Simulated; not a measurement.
**Ce: density, localisation and related maps**

```
Ce
1.0
     2.58000    0.00000    2.58000
    -2.58000    2.58000    0.00000
   -10.32000  -10.32000   10.32000
Ce
6
Direct
  0.00000 0.00000 0.00000
  0.66667 0.33333 0.33333
  0.33333 0.66667 0.66667
  0.33333 0.66667 0.16667
  0.00000 0.00000 0.50000
  0.66667 0.33333 0.83333
```

Space group Fm-3m; started from the fcc prototype; the SCF solution may not be the lowest one; Hubbard U of 4 eV on Ce f only; spin-polarised.

Method: DFT LDA+U, scalar-relativistic, plane waves, PAW.

Core electrons are frozen (PAW), and the valence fields are smoothed inside the atomic spheres.

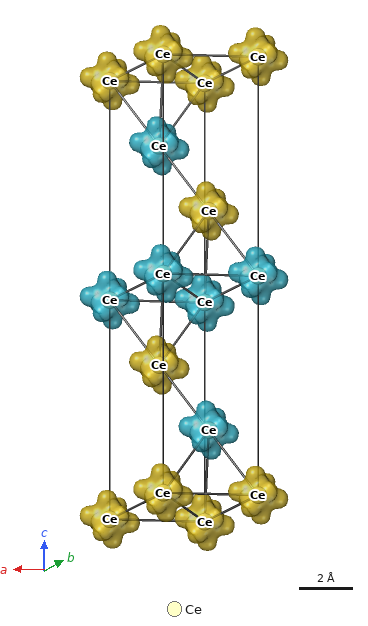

Figure 1. Isosurfaces of the spin density at +0.06 (yellow) and −0.06 e/Å³ (cyan), seen at an oblique angle. Sticks mark near contacts.

Where is the spin, and how is it ordered?

Answer. The spin density sits on Ce: +1.0 μB (×3) and −1.0 μB (×3) in one cell of 6 atoms: antiferromagnetic in this solution, which needn't be the ground state, with some nearest magnetic neighbours parallel and some opposed. The cell of the calculation (2 atoms) carries 0.0 μB of net spin moment.

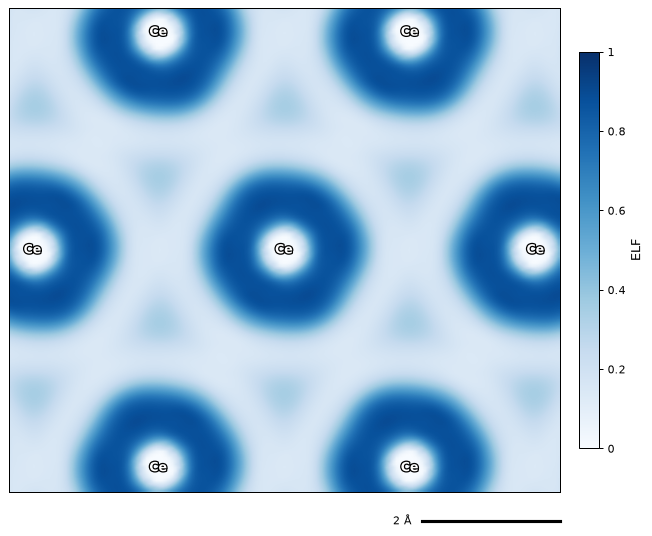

Figure 2. Electron localisation function on the (001) plane of the cell of the magnetic structure.

Describe what can be read from this map.

Answer. The section cuts through Ce sites. Ce–Ce (3.65 Å): the ELF is about 0.15 at the midpoint (no shared electron pair shows on this line). The features right at Ce lie inside the PAW spheres, where the map follows smoothed inner orbitals and isn't to be read closely.

The LDA+U single point behind this (2 atoms in its input) took 13 s (wall time) on 4 threads of Arm Neoverse V1, with a peak memory of 0.85 GiB. Launch command: `dft run input.yaml --threads 4 --pin off --max-ram 9216MiB --backend cpu --events-out ev --progress --plain --runs-dir out`. The host was shared with other jobs. The program was a development build.
